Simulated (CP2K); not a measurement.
# PBE-D4/DZVP-GTH (core potential, ngrids 5) run of BH2ClO2 (SMILES OB(O)Cl)

What is the energy change on altering one bond length of BH2ClO2 at PBE-D4/DZVP-GTH (core potential, ngrids 5)? 

The results are computed with CP2K 2026.2.

4 further runs of the same task are left out: 4 set aside as unsound or not needed.

### 1 The structure to begin with

The species is BH2ClO2 (6 atoms), meant as a singlet with charge 0. As SMILES, `OB(O)Cl`. Geometry: relaxed at PBE0-D4/def2-TZVP. This is one conformer, not always the lowest.

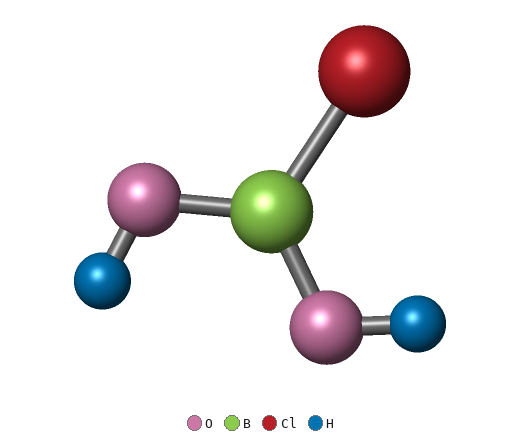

Viewed from a chosen angle; oxygen pink, boron green, chlorine red, hydrogen blue.

### 2 Energy and forces at PBE-D4/DZVP-GTH (core potential, ngrids 5)

The input, qs.inp:

```
&GLOBAL
   PROJECT_NAME qs
   RUN_TYPE ENERGY_FORCE
   PRINT_LEVEL MEDIUM
&END GLOBAL

&FORCE_EVAL
   METHOD QS
   &DFT
      BASIS_SET_FILE_NAME GTH_BASIS_SETS
      POTENTIAL_FILE_NAME GTH_POTENTIALS
      &QS
         METHOD GAPW
         EPS_DEFAULT 1.0E-10
      &END QS
      &MGRID
         CUTOFF 250
         REL_CUTOFF 60
         NGRIDS 5
      &END MGRID
      &POISSON
         PERIODIC NONE
         POISSON_SOLVER MULTIPOLE
      &END POISSON
      &SCF
         SCF_GUESS ATOMIC
         EPS_SCF 5.0E-07
         MAX_SCF 150
         ADDED_MOS 5
         &DIAGONALIZATION
            ALGORITHM STANDARD
         &END DIAGONALIZATION
         &MIXING
            METHOD BROYDEN_MIXING
            ALPHA 0.2
            NBUFFER 8
         &END MIXING
      &END SCF
      &XC
         &XC_FUNCTIONAL PBE
         &END XC_FUNCTIONAL
         &VDW_POTENTIAL
            POTENTIAL_TYPE PAIR_POTENTIAL
            &PAIR_POTENTIAL
               TYPE DFTD4
               REFERENCE_FUNCTIONAL PBE
            &END PAIR_POTENTIAL
         &END VDW_POTENTIAL
      &END XC
      &PRINT
         &MOMENTS
            PERIODIC F
            REFERENCE COM
            MAX_MOMENT 1
         &END MOMENTS
         &MO ON
            ENERGIES T
            OCCUPATION_NUMBERS T
            NDIGITS 6
            &EACH
               QS_SCF 0
            &END EACH
            ADD_LAST NUMERIC
         &END MO
         &HIRSHFELD OFF
         &END HIRSHFELD
      &END PRINT
   &END DFT
   &SUBSYS
      &CELL
         ABC 9.8 9.5 9.4
         PERIODIC NONE
      &END CELL
      &COORD
         O      5.139000     5.677850     4.189400
         B      4.853200     4.424850     4.624200
         O      5.590400     3.838550     5.589600
         Cl     3.499800     3.511050     3.939800
         H      4.546800     5.988950     3.501500
         H      6.300200     4.409450     5.898500
      &END COORD
      &KIND O
         BASIS_SET DZVP-GTH-q6
         POTENTIAL GTH-PBE-q6
      &END KIND
      &KIND B
         BASIS_SET DZVP-GTH-q3
         POTENTIAL GTH-PBE-q3
      &END KIND
      &KIND Cl
         BASIS_SET DZVP-GTH-q7
         POTENTIAL GTH-PBE-q7
      &END KIND
      &KIND H
         BASIS_SET DZVP-GTH-q1
         POTENTIAL GTH-PBE-q1
      &END KIND
   &END SUBSYS
   &PRINT
      &FORCES ON
      &END FORCES
   &END PRINT
&END FORCE_EVAL
```

On the command line:

```bash
$ OMP_NUM_THREADS=1 cp2k.psmp -i qs.inp > qs.out 2>&1
```

What it wrote:

```text
CP2K| version string:                                       CP2K version 2026.2
[...]
 GLOBAL| Method name                                                        CP2K
[...]
 GLOBAL| Run type                                                   ENERGY_FORCE
[...]
 DFT| Spin restricted Kohn-Sham (RKS) calculation                            RKS
 DFT| Multiplicity                                                             1
[...]
 DFT| Charge                                                                   0
[...]
 FUNCTIONAL| PBE:
[...]
 QS| Method:                                                                GAPW
[...]
 QS| Density cutoff [a.u.]:                                                125.0
[...]
 QS| Relative density cutoff [a.u.]:                                        30.0
[...]
                             - Atoms:                                          6
[...]
                             - Spherical basis functions:                     62
[...]
 Number of electrons:                                                         24
[...]
     1 NoMix/Diag. 0.20E+00    0.6     0.95851597       -50.9882496441 -5.10E+01
[...]
    27 Broy./Diag. 0.20E+00    0.7     0.00000039       -51.1610189875  4.26E-06
  *** SCF run converged in    27 steps ***
[...]
  Overlap energy of the core charge distribution:               0.00000206785153
  Self energy of the core charge distribution:               -125.64656885679749
  Core Hamiltonian energy:                                     34.88884276373337
  Hartree energy:                                              56.76567160903038
  Exchange-correlation energy:                                -11.41861718764829
  Dispersion energy:                                           -0.00365671679402
[...]
                     Mulliken Population Analysis
 #  Atom  Element  Kind  Atomic population                           Net charge
       1     O        1          6.106983                             -0.106983
       2     B        2          3.159197                             -0.159197
       3     O        1          6.088961                             -0.088961
       4     Cl       3          7.109151                             -0.109151
       5     H        4          0.769261                              0.230739
       6     H        4          0.766448                              0.233552
 # Total charge                             24.000000                  0.000000
[...]
  Dipole moment [Debye]
    X=  0.8758593E+00 Y=  0.1916152E+01 Z= -0.2836264E+00  Total=      2.1258434
  Decoupling Energy:                                               0.0000633350
 ENERGY| Total FORCE_EVAL ( QS ) energy [hartree]            -51.161021008755590
 FORCES| Atomic forces [hartree/bohr]
 FORCES|   Atom     x               y               z               |f|
 FORCES|      1  1.52538029E-02  1.08478311E-02  7.50664907E-03   2.01668967E-02
 FORCES|      2 -3.92775051E-03 -1.34292271E-03 -2.65186265E-03   4.92575284E-03
 FORCES|      3 -3.85265896E-03 -1.90148374E-02  7.06282824E-03   2.06468052E-02
 FORCES|      4 -8.79843374E-03 -6.35824210E-03 -4.22854237E-03   1.16499034E-02
 FORCES|      5 -1.09846952E-02  5.05061558E-03 -1.22894259E-02   1.72395544E-02
 FORCES|      6  1.22427786E-02  1.07161968E-02  4.82267112E-03   1.69699929E-02
 FORCES| Sum    -6.69569648E-05 -1.01358711E-04  2.22317486E-04
 FORCES| Total atomic force                                       2.53341446E-04
[...]
```

It took 19 s on 1 thread of Arm Neoverse V1, shared host; peak memory 0.72 GiB.

### 3 The distorted shape at the same level

The input, calc.inp:

```
&GLOBAL
   PROJECT_NAME calc
   RUN_TYPE ENERGY_FORCE
   PRINT_LEVEL MEDIUM
&END GLOBAL

&FORCE_EVAL
   METHOD Quickstep
   &DFT
      BASIS_SET_FILE_NAME GTH_BASIS_SETS
      POTENTIAL_FILE_NAME GTH_POTENTIALS
      CHARGE 0
      MULTIPLICITY 1
      # Quickstep
      &QS
         METHOD GAPW
         EPS_DEFAULT 1.0E-10
      &END QS
      &MGRID
         CUTOFF 250
         REL_CUTOFF 60
         NGRIDS 5
      &END MGRID
      &POISSON
         PERIODIC NONE
         POISSON_SOLVER MULTIPOLE
      &END POISSON
      &SCF
         SCF_GUESS ATOMIC
         EPS_SCF 5.0E-07
         MAX_SCF 150
         ADDED_MOS 5
         &DIAGONALIZATION
            ALGORITHM STANDARD
         &END DIAGONALIZATION
         &MIXING
            METHOD BROYDEN_MIXING
            ALPHA 0.2
            NBUFFER 8
         &END MIXING
      &END SCF
      &XC
         &XC_FUNCTIONAL PBE
         &END XC_FUNCTIONAL
         &VDW_POTENTIAL
            POTENTIAL_TYPE PAIR_POTENTIAL
            &PAIR_POTENTIAL
               TYPE DFTD4
               REFERENCE_FUNCTIONAL PBE
            &END PAIR_POTENTIAL
         &END VDW_POTENTIAL
      &END XC
      &PRINT
         &MOMENTS
            PERIODIC F
            REFERENCE COM
            MAX_MOMENT 1
         &END MOMENTS
         &MO ON
            ENERGIES T
            OCCUPATION_NUMBERS T
            NDIGITS 6
            &EACH
               QS_SCF 0
            &END EACH
            ADD_LAST NUMERIC
         &END MO
         &HIRSHFELD OFF
         &END HIRSHFELD
      &END PRINT
   &END DFT
   &SUBSYS
      # box in angstrom
      &CELL
         ABC [angstrom] 9.8 9.5 9.5
         PERIODIC NONE
      &END CELL
      &COORD
         O      5.139000     5.662292     4.273802
         B      4.853200     4.409292     4.708602
         O      5.590400     3.822992     5.674002
         Cl     3.499800     3.495492     4.024203
         H      4.487567     6.004508     3.517098
         H      6.300200     4.393892     5.982902
      &END COORD
      &KIND O
         BASIS_SET DZVP-GTH-q6
         POTENTIAL GTH-PBE-q6
      &END KIND
      &KIND B
         BASIS_SET DZVP-GTH-q3
         POTENTIAL GTH-PBE-q3
      &END KIND
      &KIND Cl
         BASIS_SET DZVP-GTH-q7
         POTENTIAL GTH-PBE-q7
      &END KIND
      &KIND H
         BASIS_SET DZVP-GTH-q1
         POTENTIAL GTH-PBE-q1
      &END KIND
   &END SUBSYS
   &PRINT
      &FORCES ON
      &END FORCES
   &END PRINT
&END FORCE_EVAL
```

On the command line:

```bash
$ OMP_NUM_THREADS=1 cp2k.psmp -i calc.inp -o calc.out
```

What it wrote:

```text
CP2K| version string:                                       CP2K version 2026.2
[...]
 GLOBAL| Method name                                                        CP2K
[...]
 GLOBAL| Run type                                                   ENERGY_FORCE
[...]
 DFT| Spin restricted Kohn-Sham (RKS) calculation                            RKS
 DFT| Multiplicity                                                             1
[...]
 DFT| Charge                                                                   0
[...]
 FUNCTIONAL| PBE:
[...]
 QS| Method:                                                                GAPW
[...]
 QS| Density cutoff [a.u.]:                                                125.0
[...]
 QS| Relative density cutoff [a.u.]:                                        30.0
[...]
                             - Atoms:                                          6
[...]
                             - Spherical basis functions:                     62
[...]
 Number of electrons:                                                         24
[...]
     1 NoMix/Diag. 0.20E+00    0.6     0.95111282       -50.9691816890 -5.10E+01
[...]
    28 Broy./Diag. 0.20E+00    0.7     0.00000028       -51.1565067650 -4.35E-06
  *** SCF run converged in    28 steps ***
[...]
  Overlap energy of the core charge distribution:               0.00000203725497
  Self energy of the core charge distribution:               -125.64656885679749
  Core Hamiltonian energy:                                     34.75674098673069
  Hartree energy:                                              56.87090560466631
  Exchange-correlation energy:                                -11.38651377215495
  Dispersion energy:                                           -0.00365587074342
[...]
                     Mulliken Population Analysis
 #  Atom  Element  Kind  Atomic population                           Net charge
       1     O        1          6.141917                             -0.141917
       2     B        2          3.150326                             -0.150326
       3     O        1          6.088523                             -0.088523
       4     Cl       3          7.111659                             -0.111659
       5     H        4          0.741198                              0.258802
       6     H        4          0.766377                              0.233623
 # Total charge                             24.000000                 -0.000000
[...]
  Dipole moment [Debye]
    X=  0.8253819E+00 Y=  0.1975733E+01 Z= -0.3601079E+00  Total=      2.1712791
  Decoupling Energy:                                               0.0000677744
 ENERGY| Total FORCE_EVAL ( QS ) energy [hartree]            -51.156508199643397
 FORCES| Atomic forces [hartree/bohr]
 FORCES|   Atom     x               y               z               |f|
 FORCES|      1 -2.83659946E-02  3.69789046E-02 -4.50885376E-02   6.48463203E-02
 FORCES|      2 -6.08913344E-03 -6.11274064E-04 -4.95423412E-03   7.87373086E-03
 FORCES|      3 -3.34484249E-03 -1.87012831E-02  7.43535467E-03   2.04012367E-02
 FORCES|      4 -9.21348427E-03 -6.97866043E-03 -4.25832121E-03   1.23176010E-02
 FORCES|      5  3.46221720E-02 -2.13944948E-02  4.20452227E-02   5.85168348E-02
 FORCES|      6  1.23259792E-02  1.07098537E-02  4.89579188E-03   1.70469794E-02
 FORCES| Sum    -6.53035945E-05  3.04582186E-06  7.52763081E-05
 FORCES| Total atomic force                                       9.97013493E-05
[...]
```

Wall time 21 s (1 thread of Arm Neoverse V1, shared host); peak memory 0.75 GiB.

### 4 Results

Level: PBE-D4/DZVP-GTH (core potential, ngrids 5).

```
                                                         quantity         value
                                        first shape: total energy  -51.16102 Eh
                                       first shape: dipole moment        2.13 D
                                         first shape: HOMO energy      -7.53 eV
                                         first shape: LUMO energy       0.25 eV
                                       first shape: HOMO–LUMO gap       7.78 eV
                                   first shape: dispersion energy  -9.60 kJ/mol
                            first shape: largest force on an atom    1.062 eV/Å
                                    distorted shape: total energy  -51.15651 Eh
                                   distorted shape: dipole moment        2.17 D
                                     distorted shape: HOMO energy      -7.49 eV
                                     distorted shape: LUMO energy      -0.03 eV
                                   distorted shape: HOMO–LUMO gap       7.46 eV
                               distorted shape: dispersion energy  -9.60 kJ/mol
                        distorted shape: largest force on an atom    3.335 eV/Å
energy change with the O1–H5 bond stretched from 0.960 to 1.055 Å      0.123 eV
```

What this shows: With the O1–H5 bond stretched from 0.960 to 1.055 Å the energy rises by 0.12 eV (2.8 kcal/mol). The first shape isn't relaxed at this level, so the change isn't measured from a minimum. The largest force (first shape) is 1.06 eV/Å: the shape isn't a stationary point for this species at this level.
